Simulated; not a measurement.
# Run report: C4H5O2, single-point calculation

The run: single-point calculation of C4H5O2, multiplicity 2. Method and program: CAM-B3LYP/def2-SVP, UKS.

The geometry was optimised with PBE0/def2-SVP.

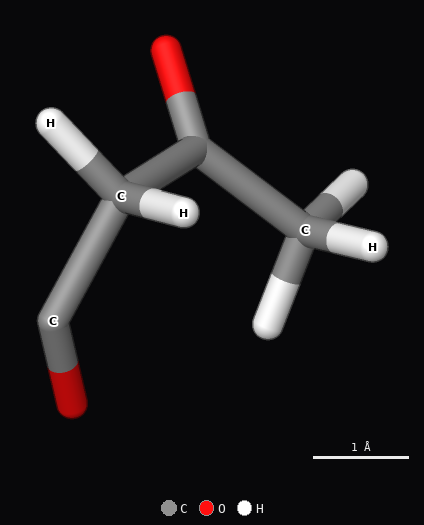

The input geometry (stick view, seen at a tilt). Bond lengths as drawn: C–C 1.50 to 1.53 Å, C–H 1.10 Å and C–O 1.18 to 1.20 Å.

**The input**
```yaml
crystal:
  periodic: [false, false, false]
  atoms:
    - {symbol: C, position_ang: [0.259321, 0.160302, -1.347988]}
    - {symbol: O, position_ang: [1.180452, 0.886026, -1.229802]}
    - {symbol: C, position_ang: [-0.320336, -0.849465, -0.388414]}
    - {symbol: C, position_ang: [0.018275, -0.612868, 1.084188]}
    - {symbol: C, position_ang: [1.470458, -0.676276, 1.464601]}
    - {symbol: O, position_ang: [-0.862815, -0.367866, 1.868508]}
    - {symbol: H, position_ang: [-1.412463, -0.876462, -0.507880]}
    - {symbol: H, position_ang: [0.074508, -1.822591, -0.731970]}
    - {symbol: H, position_ang: [1.575844, -0.521667, 2.545379]}
    - {symbol: H, position_ang: [2.028464, 0.098684, 0.914730]}
    - {symbol: H, position_ang: [1.904432, -1.647626, 1.178370]}
basis:
  gaussian:
    orbitals: def2-SVP
total_charge: 0
magnetization:
  spin_polarized: true
  initial_magnetization: 1
hamiltonian:
  xc: {name: CAM-B3LYP}
```

Machine: 8 threads of Arm Neoverse V2, 24 GiB of memory available, shared host.

Command:
```bash
dft run in.yaml --threads 8 --pin off --max-ram 17400MiB --events-out events.jsonl --progress --plain --runs-dir runs
```

**Log**
```
Functional definition: CAM-B3LYP
  name "CAM-B3LYP"
  parameter alpha = 0.19
  parameter beta = 0.46
  parameter omega = 0.33/bohr
  parameter ac = 0.81
  exchange = (1 - alpha - beta)*b88_x + beta*b88_x_sr(omega) + alpha*exact_x + beta*exact_x_lr(omega)
  correlation = (1 - ac)*vwn5_c + ac*lyp_c
1208 factors; their error is unknown
280 factors; integrals over basis functions are off by at most 6.5e-6 eV
mean field evaluation 1: about -8305.2769 eV, gradient 4.0e1 eV
mean field evaluation 2: about -8300.5606 eV, gradient 5.7e1 eV
mean field evaluation 4: about -8311.7667 eV, gradient 1.9e0 eV
mean field evaluation 8: about -8311.7984 eV, gradient 1.7e-1 eV
mean field evaluation 16: about -8311.7789 eV, gradient 2.2e-3 eV
mean field -8311.77886988 eV, -305.4522395420 hartree, gradient 5.0e-5 eV, S^2 0.753987; 0 other end points of the search recorded, 0 dependent functions left out
reference -8311.77897286 eV, -305.4522433264 hartree; 23, 22 occupied and 86, 87 virtual orbitals, 1208 factors
Total energy: -8311.77897286 eV, -305.4522433264 hartree
```

**Results in brief**

- outcome: converged
- total energy: −305.452243 hartree
- basis functions: 109
- ⟨S²⟩: 0.754
- SCF solution under orbital rotations: stable
- wall time: 1.1 s (CPU time 6.7 s)
- peak memory: 0.34 GiB
